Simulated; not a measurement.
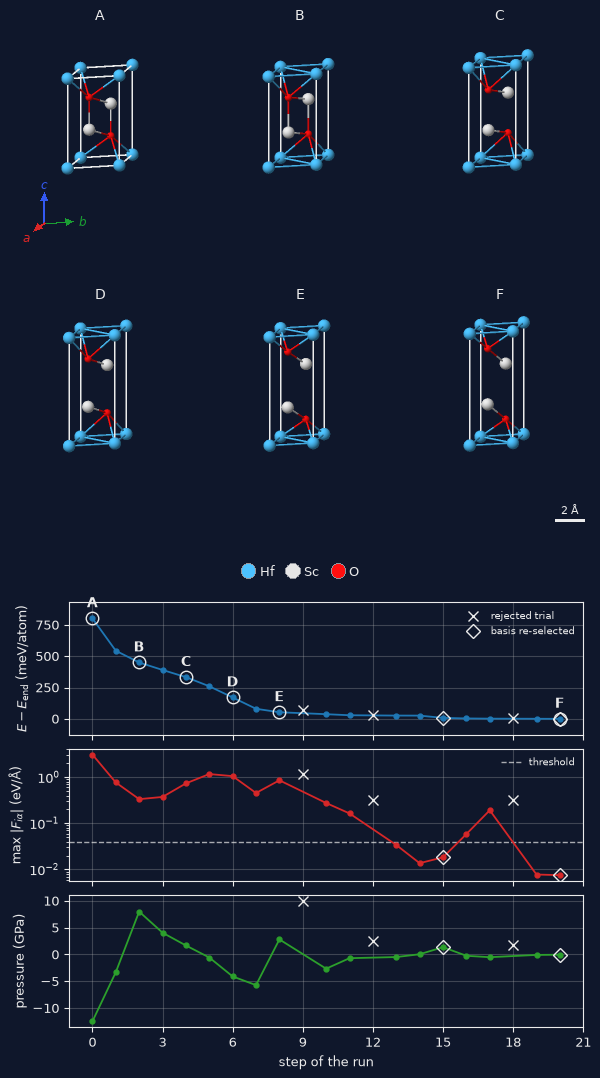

Frames of a relaxation of solid HfSc$_{2}$O$_{2}$ (built on the EuMn2P2 type) (coarse preliminary run), marked on the history of the run. The picture is a ball-and-stick view of the cell of the calculation, seen slightly off an axis.

Case: EuMn2P2 type (P-3m1, No. 164).

Computed with an electronic-structure code, DFT PBE, scalar-relativistic, plane waves, PAW.

Input
```yaml
crystal:
  lattice:
    - [3.8139106379, 0.0, 0.0]
    - [-1.906955319, 3.3029435002, 0.0]
    - [0.0, 0.0, 6.4752731195]
  atoms:
    - { symbol: Hf, position: [0.0, 0.0, 0.0] }
    - { symbol: Sc, position: [0.3333333333, 0.6666666667, 0.62] }
    - { symbol: Sc, position: [0.6666666667, 0.3333333333, 0.38] }
    - { symbol: O, position: [0.3333333333, 0.6666666667, 0.26] }
    - { symbol: O, position: [0.6666666667, 0.3333333333, 0.74] }
basis:
  ecutwfc: 420
kpoints:
  mp_grid: { grid: [6, 6, 4] }
hamiltonian:
  xc: pbe
scf:
  occupations: { method: gaussian, width: 0.1 }
  lower_state_search: "off"
output:
  forces: true
  stress: true
  eigenvalues: true
relax:
  adjacent_minimum: "off"
  f_tol: 0.04
  max_steps: 70
  cell: { stress_tol: 0.4 }
```

Command:
```bash
dft run input.yaml --threads 1 --pin off --max-ram 2560MiB --backend cpu --events-out ev --progress --plain --runs-dir out
```

### What happens along the run?

The energy falls by 802 meV per atom in 15 accepted moves (20 points after the start). The largest force component goes from 3.1 to 0.0075 eV/Å. The pressure goes from −12.48 to −0.05 GPa. The line search rejected the trial steps at points 9, 12, 18 of the run, counted from 0. At 2 points the geometry stayed and the basis and grid were re-selected for the new cell (energy shift of 18.2 meV per atom at most each time). The largest moves relative to the cell, 0.75 Å, are those of O4 and O5. O4 goes along −c. Largest moves by element: O 0.75 Å, Sc 0.36 Å. Hf stays in place. The volume changes by −13.8 %, with a = b 3.814 → 3.173 Å (−16.8 %), c 6.475 → 8.063 Å (+24.5 %). Near-neighbour distances that change, for instance: Sc2–O4 2.331 → 4.011 Å, Hf1–Hf1 3.814 → 3.173 Å, Sc2–Sc2 3.814 → 3.173 Å, Sc2–Sc3 2.695 → 3.230 Å. Near contacts open, among them: Sc2–O4 (2.33 → 4.01 Å), Sc3–O5 (2.33 → 4.01 Å). Bond angles that change, for instance: O5–Sc2–O5 109.5° → 88.4°, Sc2–O5–Sc2 109.5° → 88.4°, Hf1–O5–Sc2 162.0° → 180.0°. The space group stays P-3m1 (No. 164). Energy changes below include the shifts from bases selected anew. From step 0 to 2: Sc atoms move most (0.27 Å), volume −14.5 %, energy −353 meV per atom. From step 2 to 4: O atoms move most (0.08 Å), volume +7.0 %, energy −117 meV per atom. From step 4 to 6: O atoms move most (0.25 Å), volume +2.5 %, energy −162 meV per atom. From step 6 to 8: O atoms move most (0.47 Å), volume −9.1 %, energy −118 meV per atom. From step 8 to 20: Sc atoms move most (0.14 Å), volume +1.1 %, energy −52.6 meV per atom.

| step | E − E(0), meV/atom | largest force component, eV/Å | pressure, GPa | volume, Å³/atom | note |
| --- | --- | --- | --- | --- | --- |
| 0 | 0.00 | 3.0945 | -12.48 | 16.314 |  |
| 1 | -258.68 | 0.7687 | -3.31 | 14.653 |  |
| 2 | -352.56 | 0.3339 | 8.00 | 13.945 |  |
| 3 | -412.12 | 0.3726 | 4.06 | 14.530 |  |
| 4 | -469.40 | 0.7329 | 1.68 | 14.926 |  |
| 5 | -542.27 | 1.1688 | -0.56 | 15.173 |  |
| 6 | -631.77 | 1.0535 | -4.09 | 15.294 |  |
| 7 | -722.06 | 0.4538 | -5.71 | 14.853 |  |
| 8 | -749.62 | 0.8556 | 2.81 | 13.909 |  |
| 9 | -729.05 | 1.1645 | 10.00 | 13.241 | rejected |
| 10 | -765.18 | 0.2756 | -2.65 | 14.257 |  |
| 11 | -773.67 | 0.1636 | -0.69 | 14.088 |  |
| 12 | -772.52 | 0.3255 | 2.58 | 13.953 | rejected |
| 13 | -776.23 | 0.0339 | -0.48 | 14.123 |  |
| 14 | -776.48 | 0.0137 | 0.05 | 14.098 |  |
| 15 | -794.69 | 0.0183 | 1.37 | 14.098 | same geometry, new basis |
| 16 | -799.08 | 0.0584 | -0.24 | 14.238 |  |
| 17 | -800.75 | 0.1916 | -0.51 | 14.092 |  |
| 18 | -798.62 | 0.3232 | 1.73 | 13.909 | rejected |
| 19 | -801.69 | 0.0077 | -0.08 | 14.060 |  |
| 20 | -802.22 | 0.0075 | -0.05 | 14.060 | same geometry, new basis |

Run time: the PBE cell relaxation behind this (5 atoms in its input) took 1.9 min on one thread of Arm Neoverse V2, with a peak memory of 0.41 GiB. The host was shared with other jobs. The program was a development build.
